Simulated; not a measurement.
Geometry relaxation of C₂H₆NSi (part 1 of 2)

- system: C₂H₆NSi, multiplicity 2
- method: PBE0/def2-SVP, UKS

Figures and captions count atoms from 1; the log counts them from 0 in places.

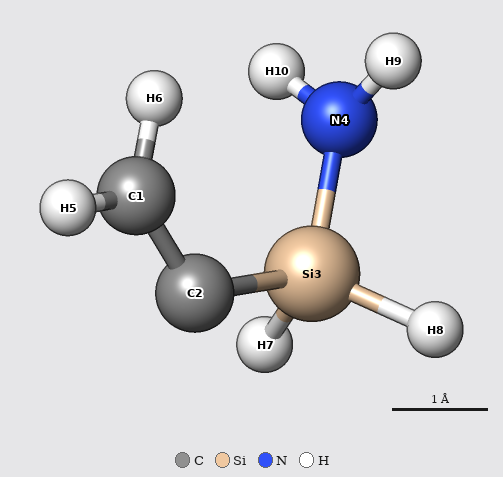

*The starting structure (ball-and-stick view, seen at a tilt; atoms are numbered from 1 in the order of the input).*

Bond lengths as drawn: C–C 1.33 Å, C–H 1.09 Å, C–Si 1.86 Å, H–N 1.01 Å, H–Si 1.49 Å and N–Si 1.72 Å.

## Results in brief

```json
{"quantity": "outcome", "value": "converged"}
{"quantity": "total energy", "value": "−423.518974 hartree"}
{"quantity": "basis functions", "value": "90"}
{"quantity": "largest force", "value": "0.002 eV/Å"}
{"quantity": "⟨S²⟩", "value": "0.763"}
{"quantity": "SCF solution under orbital rotations", "value": "stable"}
{"quantity": "dipole moment", "value": "1.84 D"}
{"quantity": "hardware", "value": "1 thread of Arm Neoverse V2, 24 GiB of memory available, shared host"}
{"quantity": "wall time", "value": "69 s"}
{"quantity": "peak memory", "value": "0.23 GiB"}
```

## Input
```yaml
crystal:
  periodic: [false, false, false]
  atoms:
    - {symbol: C, position_ang: [-0.676100, 1.337000, -0.945000]}
    - {symbol: C, position_ang: [0.089300, 1.208600, 0.135100]}
    - {symbol: Si, position_ang: [0.596500, -0.444500, 0.832600]}
    - {symbol: N, position_ang: [0.002900, -1.803700, -0.028600]}
    - {symbol: H, position_ang: [-0.967100, 2.304600, -1.344700]}
    - {symbol: H, position_ang: [-1.046800, 0.465600, -1.479100]}
    - {symbol: H, position_ang: [0.099500, -0.536600, 2.232600]}
    - {symbol: H, position_ang: [2.083200, -0.516700, 0.836000]}
    - {symbol: H, position_ang: [0.404900, -2.086000, -0.906300]}
    - {symbol: H, position_ang: [-0.953800, -2.102100, 0.056300]}
basis:
  gaussian: {orbitals: def2-SVP}
magnetization: {spin_polarized: true, initial_magnetization: 1}
hamiltonian: {xc: {name: PBE0}}
relax: {}
```

Command:
```bash
dft run input.yaml --threads 1 --pin off --max-ram 3480MiB --events-out events.jsonl --progress --plain --runs-dir runs
```

## What the program printed
```
The last accepted step is kept in runs//last_step.txt (removed where the run ends without a failure and the disk answers)
Functional definition: PBE0
  name "PBE0"
  parameter a = 0.25
  parameter kappa = 0.804
  parameter beta = 0.06672455060314922
  exchange = (1 - a)*pbe_x(kappa = kappa, mu = beta*pi^2/3) + a*exact_x
  correlation = pbe_c(beta = beta)
995 factors; integrals over basis functions are off by at most 6.3e-4 eV
mean field evaluation 1: about -11517.4212 eV, gradient 3.9e1 eV
mean field evaluation 2: about -11513.1295 eV, gradient 4.9e1 eV
mean field evaluation 4: about -11524.2629 eV, gradient 2.4e0 eV
mean field evaluation 8: about -11524.3177 eV, gradient 1.4e-1 eV
mean field evaluation 16: about -11524.3189 eV, gradient 2.0e-4 eV
mean field -11524.31885445 eV, -423.5109064370 hartree, gradient 5.8e-5 eV, S^2 0.764774; 0 other end points of the search recorded, 0 dependent functions left out
the calculation of the forces begins
reference -11524.31888036 eV, -423.5109073894 hartree; 20, 19 occupied and 70, 71 virtual orbitals, 995 factors
relax step   1: F+E_penalty+E_count = -11524.31885445 eV  Δ(F+E_penalty+E_count) = +0.000e0 eV  max|allowed force component| = 9.055e-1 eV/Å  Δτ_max = 0.0000 Å  (33 SCF iters, accepted)
these checks for a lower state are left out or cut short: starts, cluster_reference, orbital_swaps, neighbouring_geometries, increment
995 factors; integrals over basis functions are off by at most 6.6e-4 eV
mean field -11524.42585644 eV, -423.5148386877 hartree, gradient 1.9e-5 eV, S^2 0.764859; 0 other end points of the search recorded, 0 dependent functions left out
[... from here on the field's lines of each further geometry are left out, up to the last ...]
relax step   2: F+E_penalty+E_count = -11524.42585644 eV  Δ(F+E_penalty+E_count) = -1.070e-1 eV  max|allowed force component| = 5.553e-1 eV/Å  Δτ_max = 0.1353 Å  (36 SCF iters, accepted)
relax step   3: F+E_penalty+E_count = -11524.47907437 eV  Δ(F+E_penalty+E_count) = -5.322e-2 eV  max|allowed force component| = 3.860e-1 eV/Å  Δτ_max = 0.1944 Å  (37 SCF iters, accepted)
relax step   4: F+E_penalty+E_count = -11524.50763832 eV  Δ(F+E_penalty+E_count) = -2.856e-2 eV  max|allowed force component| = 3.203e-1 eV/Å  Δτ_max = 0.1535 Å  (36 SCF iters, accepted)
relax step   5: F+E_penalty+E_count = -11524.45288917 eV  Δ(F+E_penalty+E_count) = +5.475e-2 eV  max|allowed force component| = 1.114e0 eV/Å  Δτ_max = 0.1964 Å  (36 SCF iters, rejected (line search))
relax step   6: F+E_penalty+E_count = -11524.52500543 eV  Δ(F+E_penalty+E_count) = -1.737e-2 eV  max|allowed force component| = 1.401e-1 eV/Å  Δτ_max = 0.0982 Å  (34 SCF iters, accepted)
relax step   7: F+E_penalty+E_count = -11524.53319538 eV  Δ(F+E_penalty+E_count) = -8.190e-3 eV  max|allowed force component| = 6.684e-2 eV/Å  Δτ_max = 0.1000 Å  (34 SCF iters, accepted)
relax step   8: F+E_penalty+E_count = -11524.53682644 eV  Δ(F+E_penalty+E_count) = -3.631e-3 eV  max|allowed force component| = 2.131e-2 eV/Å  Δτ_max = 0.0838 Å  (35 SCF iters, accepted)
relax step   9: F+E_penalty+E_count = -11524.51932692 eV  Δ(F+E_penalty+E_count) = +1.750e-2 eV  max|allowed force component| = 5.389e-1 eV/Å  Δτ_max = 0.0810 Å  (35 SCF iters, rejected (line search))
relax step  10: F+E_penalty+E_count = -11524.53779201 eV  Δ(F+E_penalty+E_count) = -9.656e-4 eV  max|allowed force component| = 1.015e-2 eV/Å  Δτ_max = 0.0405 Å  (35 SCF iters, accepted)
relax step  11: F+E_penalty+E_count = -11524.53466761 eV  Δ(F+E_penalty+E_count) = +3.124e-3 eV  max|allowed force component| = 1.976e-1 eV/Å  Δτ_max = 0.0529 Å  (36 SCF iters, rejected (line search))
relax step  12: F+E_penalty+E_count = -11524.53816079 eV  Δ(F+E_penalty+E_count) = -3.688e-4 eV  max|allowed force component| = 2.901e-3 eV/Å  Δτ_max = 0.0264 Å  (36 SCF iters, accepted)
relax step  13: F+E_penalty+E_count = -11524.53833791 eV  Δ(F+E_penalty+E_count) = -1.771e-4 eV  max|allowed force component| = 1.660e-2 eV/Å  Δτ_max = 0.0388 Å  (36 SCF iters, accepted)
relax step  14: F+E_penalty+E_count = -11524.53750813 eV  Δ(F+E_penalty+E_count) = +8.298e-4 eV  max|allowed force component| = 8.146e-2 eV/Å  Δτ_max = 0.0155 Å  (37 SCF iters, rejected (line search))
the calculation of the forces begins
reference -11524.53838856 eV, -423.5189741669 hartree; 20, 19 occupied and 70, 71 virtual orbitals, 995 factors
relax step  15: F+E_penalty+E_count = -11524.53836058 eV  Δ(F+E_penalty+E_count) = -2.267e-5 eV  max|allowed force component| = 1.751e-3 eV/Å  Δτ_max = 0.0019 Å  (27 SCF iters, accepted)
995 factors; integrals over basis functions are off by at most 6.2e-4 eV
mean field evaluation 128: about -11524.5384 eV, gradient 8.8e-3 eV
```

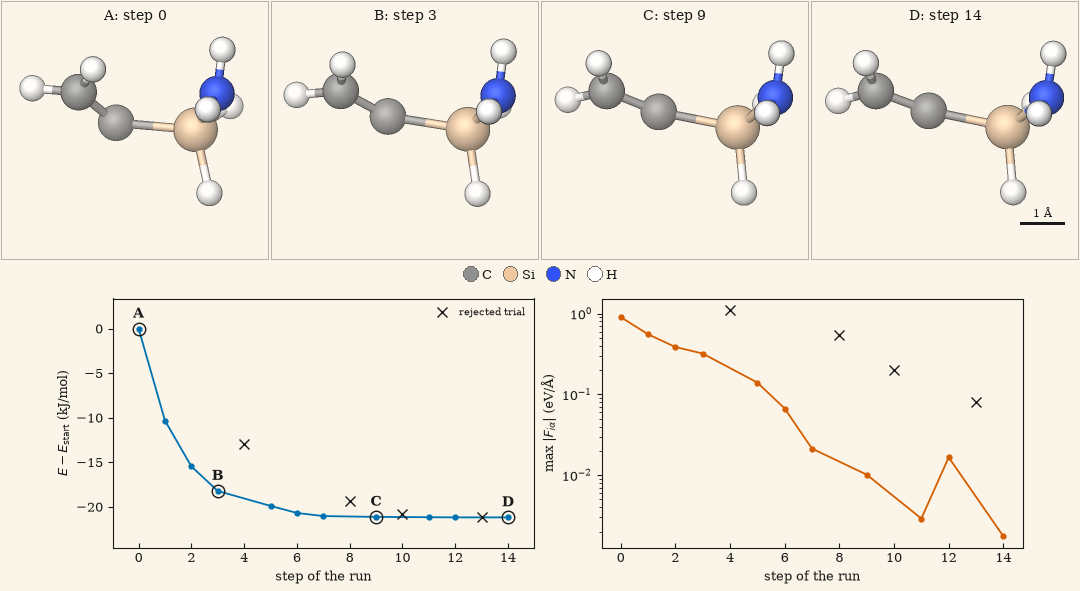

*Frames of the relaxation (ball-and-stick view, seen at a tilt) above the curves, on which the letters mark them (the first geometry is step 0 here and step 1 in the log).*

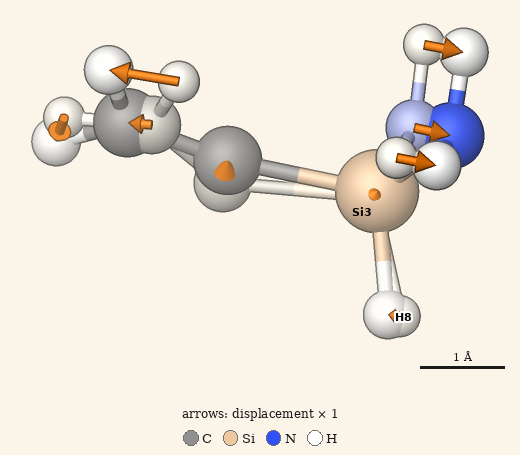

*Start (faint) and end (solid) with the displacements as orange arrows, at true length (ball-and-stick view, seen at a tilt). The two geometries are laid on each other by the best rigid fit.*

The energy falls by 21.2 kJ/mol in 14 geometry steps. Largest force component: 0.91 eV/Å at the start, 0.0018 eV/Å at the end. The line search rejected the trial steps at points 4, 8, 10, 13 (counted from 0) and went back. The atom that moves furthest after the best rigid fit is H6 (0.86 Å). Largest moves by element: H 0.86 Å, C 0.51 Å, N 0.46 Å, Si 0.13 Å. Among the contacts that change: C2–Si3 1.865 → 1.837 Å, Si3–N4 1.715 → 1.735 Å, C1–C2 1.330 → 1.311 Å, C1–H5 1.087 → 1.102 Å. Among the angles that change: C1–C2–Si3 123.1° → 163.6°, C2–Si3–N4 114.9° → 117.6°, Si3–N4–H9 121.5° → 118.9°. (Atoms are counted from 1 in the order of the input.)

```
mean field -11524.53836058 eV, -423.5189731385 hartree, gradient 4.9e-5 eV, S^2 0.763265; 1 other end points of the search recorded, 0 dependent functions left out
the calculation of the forces begins
reference -11524.53838856 eV, -423.5189741669 hartree; 20, 19 occupied and 70, 71 virtual orbitals, 995 factors
Total energy: -11524.53838856 eV, -423.5189741669 hartree
Atom 0 at    -0.760397     1.600616    -1.059903 Å, force    -0.000171    -0.000983    -0.000071 eV/Å
Atom 1 at    -0.128776     0.866114    -0.176039 Å, force     0.000583     0.000573    -0.000395 eV/Å
Atom 2 at     0.555782    -0.550149     0.773199 Å, force    -0.000572     0.000293     0.001751 eV/Å
Atom 3 at     0.177732    -2.148878     0.215412 Å, force     0.000873    -0.000997    -0.000897 eV/Å
Atom 4 at    -0.748157     2.701754    -1.028860 Å, force     0.000039     0.001048     0.000397 eV/Å
Atom 5 at    -1.342106     1.160743    -1.887842 Å, force    -0.000201    -0.000196    -0.000406 eV/Å
Atom 6 at     0.027302    -0.431874     2.163094 Å, force     0.000017     0.000209    -0.000237 eV/Å
Atom 7 at     2.040694    -0.411914     0.741208 Å, force    -0.000394    -0.000286    -0.000417 eV/Å
Atom 8 at     0.585447    -2.473430    -0.655334 Å, force    -0.000046    -0.000114    -0.000143 eV/Å
Atom 9 at    -0.775021    -2.486782     0.303965 Å, force    -0.000129     0.000453     0.000417 eV/Å
Dipole moment:    -0.205679    -0.137415    -0.293535 e Å
```

## Trajectory as extended XYZ (Å, eV, eV/Å), 15 frames, from step=1 to step=15
```
10
Properties=species:S:1:pos:R:3:forces:R:3 step=1 energy=-11524.31885
C    -0.6761    1.3370   -0.9450    0.5665   0.6911   0.8086
C     0.0893    1.2086    0.1351   -0.6352  -0.7816  -0.9055
Si    0.5965   -0.4445    0.8326    0.5373   0.3391   0.7635
N     0.0029   -1.8037   -0.0286    0.0204  -0.0160   0.0246
H    -0.9671    2.3046   -1.3447   -0.1559   0.4011  -0.2157
H    -1.0468    0.4656   -1.4791   -0.1522  -0.3960  -0.2203
H     0.0995   -0.5366    2.2326   -0.0699  -0.0226   0.0721
H     2.0832   -0.5167    0.8360    0.0918  -0.0212  -0.0418
H     0.4049   -2.0860   -0.9063    0.1318  -0.0941  -0.3067
H    -0.9538   -2.1021    0.0563   -0.3345  -0.0998   0.0211
10
Properties=species:S:1:pos:R:3:forces:R:3 step=2 energy=-11524.42586
C    -0.7003    1.3772   -0.9784    0.3755   0.2687   0.5317
C     0.0565    1.1435    0.0884   -0.3895  -0.4494  -0.5553
Si    0.6176   -0.4665    0.8620    0.1156   0.3432   0.1695
N     0.0248   -1.8343    0.0021   -0.0225  -0.2160  -0.0366
H    -0.9551    2.3881   -1.3262   -0.0063   0.0074  -0.0080
H    -1.1104    0.5443   -1.5690   -0.0265  -0.0319  -0.0374
H     0.1012   -0.5486    2.2598    0.0124   0.0484  -0.0040
H     2.1086   -0.5284    0.8462   -0.0091   0.0483   0.0098
H     0.4279   -2.1168   -0.8816    0.0174  -0.0090  -0.0643
H    -0.9383   -2.1323    0.0856   -0.0670  -0.0097  -0.0054
10
Properties=species:S:1:pos:R:3:forces:R:3 step=3 energy=-11524.47907
C    -0.7198    1.4490   -1.0072    0.1324  -0.0302   0.2125
C     0.0155    1.0712    0.0295   -0.2682  -0.1698  -0.3860
Si    0.6125   -0.4961    0.8547   -0.0825   0.2233  -0.1170
N     0.0601   -1.9285    0.0510    0.0359  -0.0877   0.0515
H    -0.9167    2.5095   -1.2679    0.0750  -0.3244   0.0916
H    -1.1861    0.6887   -1.6748    0.1318   0.2845   0.1817
H     0.1016   -0.5185    2.2584   -0.0012   0.0129  -0.0548
H     2.1063   -0.4981    0.8457   -0.0511   0.0117  -0.0192
H     0.4634   -2.2182   -0.8338   -0.0235   0.0395   0.0466
H    -0.9043   -2.2328    0.1333    0.0514   0.0401  -0.0068
```
